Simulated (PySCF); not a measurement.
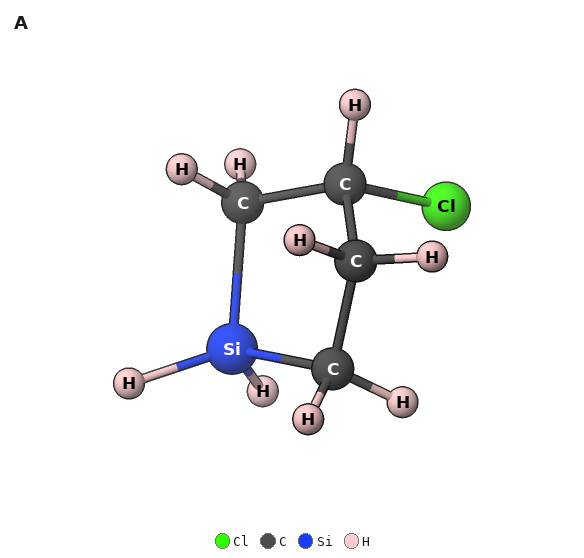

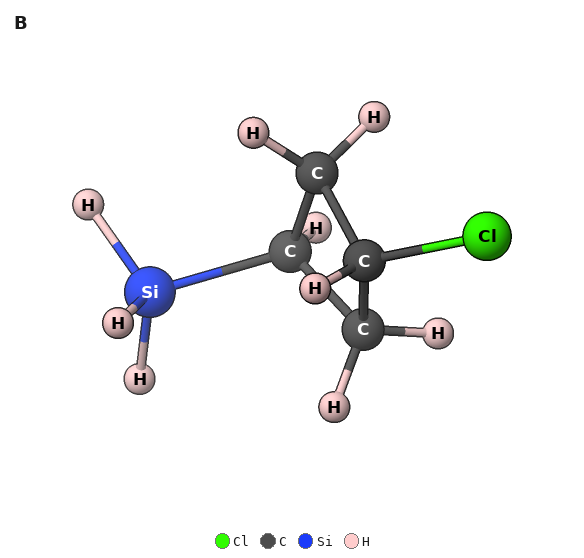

2 stationary structures of one formula. Geometries: GFN2-xTB. Electronic energies: PBE0/pcSseg-1 (PySCF 2.14.0), without zero-point energy. No frequency run is at hand to confirm each as a minimum.

Are they conformers, stereoisomers or constitutional isomers?

They are constitutional isomers of C4H9ClSi: A `Cl[C@@H]1CC[SiH2]C1`, B `[SiH3][C@H]1C[C@H](Cl)C1`.

Which is lowest in energy, and by how much?

A is lowest; B lies 1.184 eV above it.

The geometry is semi-empirical. Around Si such bond lengths and angles can be off by a tenth of an ångström or more and by several degrees, and values that hang on the shape move with them.

Of two timed runs behind this (PBE0/pcSseg-1 NMR shielding; inputs of 15 atoms), the shorter needed 38 s of wall time and the longer 47 s, on one thread of Arm Neoverse N1. The hosts were shared with other jobs, which can slow a run.
